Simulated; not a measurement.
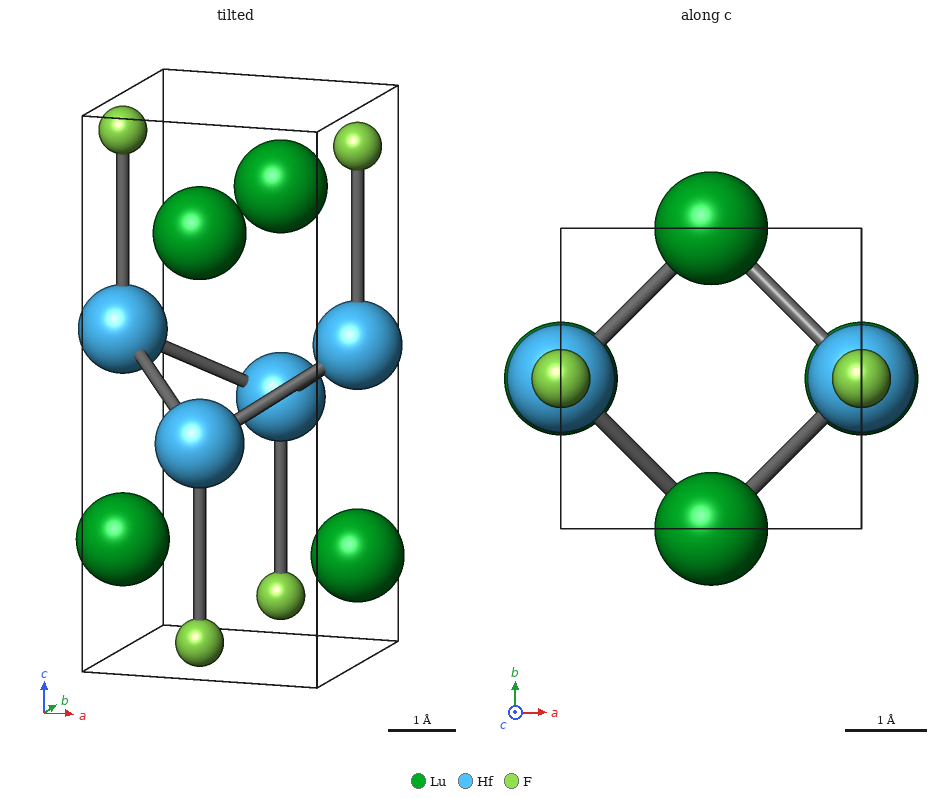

Ball-and-stick representation of a periodic structure, projected slightly off an axis and along the c axis. The conventional unit cell is outlined; an atom on or near a face, edge or corner is repeated at each equivalent position. Cell: a = 3.73 Å, b = 3.73 Å, c = 8.51 Å, α = 90.00°, β = 90.00°, γ = 90.00°.

Origin of the cell: a structure type filled with these elements by a generator (whether the compound takes this form wasn't checked). Earlier steps of the study, as a rule a relaxation of our own, may have changed the cell and positions, so they can lie some per cent off the listed ones. The program was used for an electronic-structure calculation on it.

### Give a description of the structure.

The solid is LuHfF. Space group P4/nmm (No. 129), lattice primitive tetragonal. The cell comprises 2 formula units: 2 Lu, 2 Hf, 2 F.

Computational set-up: DFT PBE, scalar-relativistic, plane waves, PAW, E_cut = 420 eV, k-point mesh 10×10×6, Gaussian smearing of 0.1 eV, no spin polarisation.

### Classify it as metallic or gapped, with the value.

A metal: bands cross the Fermi level.

### State the Bader charges by element.

Lu +1.21 e; Hf -0.31 e; F -0.89 e.

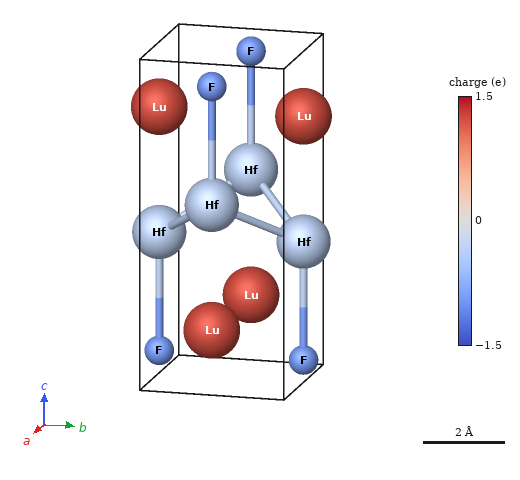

The atoms coloured by those charges. The run's cell of 6 atoms is drawn.

### Is this an equilibrium geometry for the method given?

Yes. All forces vanish to within 0.01 eV/Å. The pressure is 0.0 GPa, close to zero.

Cost: the PBE single point behind this (6 atoms in its input) took 6 min of wall time on one thread of Intel Xeon at 2.5 GHz (Skylake/Cascade Lake), with a peak memory of 1 GiB. Command: `dft run input.yaml --threads 1 --pin off --max-ram 2560MiB --backend cpu --events-out ev --progress --plain --runs-dir out`. The host was shared, so the time is rough. The program was a development build.
